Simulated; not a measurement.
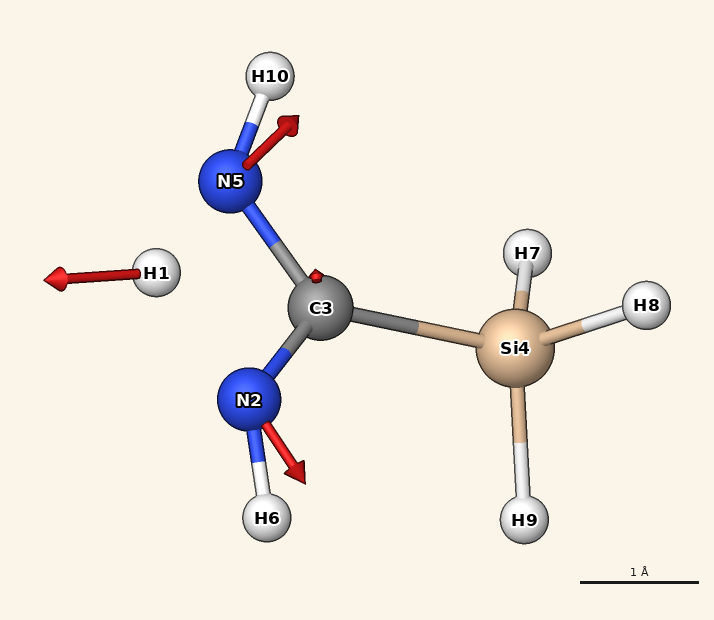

Arrows show the forces on the atoms, 6 Å of arrow for 1 eV/Å; forces under a tenth of the largest aren't drawn. Level of theory: PBE0-D4/def2-SVP.

Question: On which atom is the force largest, and how large is it?

Answer: On H1: 0.16 eV/Å.

List the force components in the frame of the picture (x right, y up, z towards the viewer), in eV/Å.

| atom | Fx | Fy | Fz |
| --- | --- | --- | --- |
| H1 | −0.13 | −0.01 | 0.09 |
| N2 | 0.06 | −0.09 | 0.02 |
| C3 | 0.00 | 0.02 | −0.01 |
| Si4 | 0.01 | −0.01 | 0.00 |
| N5 | 0.08 | 0.07 | −0.09 |
| H6 | 0.00 | 0.00 | 0.00 |
| H7 | 0.00 | 0.00 | 0.00 |
| H8 | 0.00 | 0.00 | 0.00 |
| H9 | 0.00 | 0.00 | 0.00 |
| H10 | 0.00 | 0.01 | −0.01 |

A run of the PBE0-D4/def2-SVP calculation behind this (10 atoms in its input) needed 40 s of wall time on 4 threads of Arm Neoverse V1. The host was shared with other jobs. The program was a development build.
